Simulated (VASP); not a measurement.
# Electron bands of 1T-CaI₂ monolayer

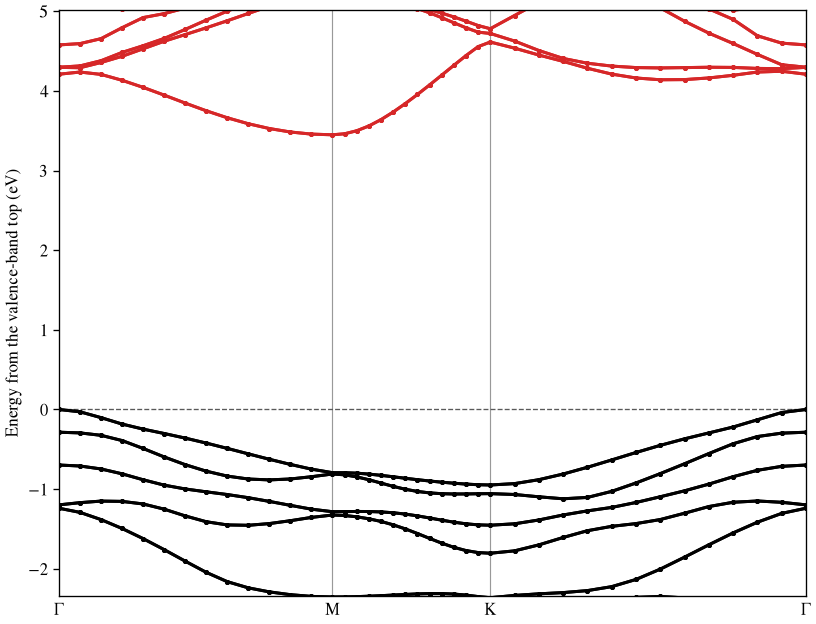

1T-CaI₂ monolayer, a = 4.444 Å in the plane. The plot shows bands calculated in VASP with the PBE functional and spin–orbit coupling (a plane-wave cutoff of 350 eV and 9 × 9 × 1 k-points). Dots are the computed points. Zero is the top of the valence band.

On the lines shown, the highest filled state is at Γ, the lowest empty one at M. The gap between them is 3.45 eV and indirect; the smallest vertical gap is 4.14 eV, between M and Γ (about 31 % of the way from M). Gaps from PBE tend to fall short of measured ones, often by a third or more.

Cost of the run (VASP, SCF and bands, PBE+D3(BJ), spin-orbit, CaI2, 3 atoms, k-mesh 9×9×1, cutoff 350 eV): 2.4 min of wall time on 4 MPI ranks of AMD EPYC 7R43 (Zen 3), shared host.
